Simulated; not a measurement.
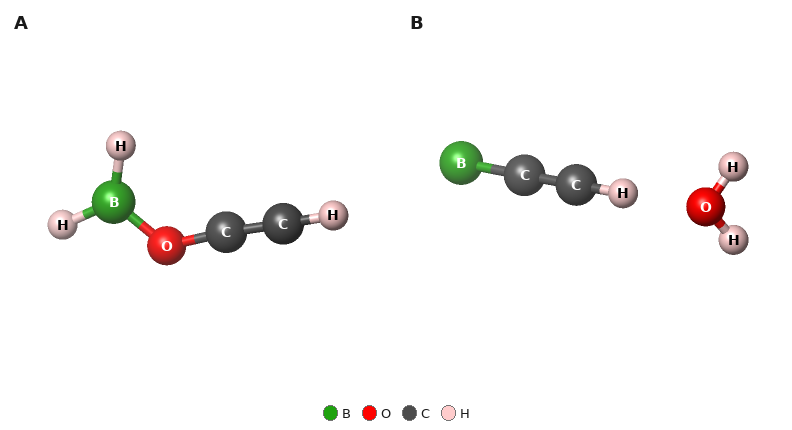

2 stationary structures of one formula. Geometries: PBE-D4/def2-SVP. Electronic energies: PBE-D4/def2-SVP, without zero-point energy. No frequency run is at hand to confirm each as a minimum. Each is one conformer, not always the lowest.

Question: Which structure is the most stable?

Answer: A is lowest (Cs); B lies 342.4 kJ/mol above it.

Cost: of two timed runs behind this, the shorter took 6.5 s of wall time and the longer 26 s, on 2 threads of Arm Neoverse V1 or Intel Xeon Platinum 8259CL. Shared hosts; development build.
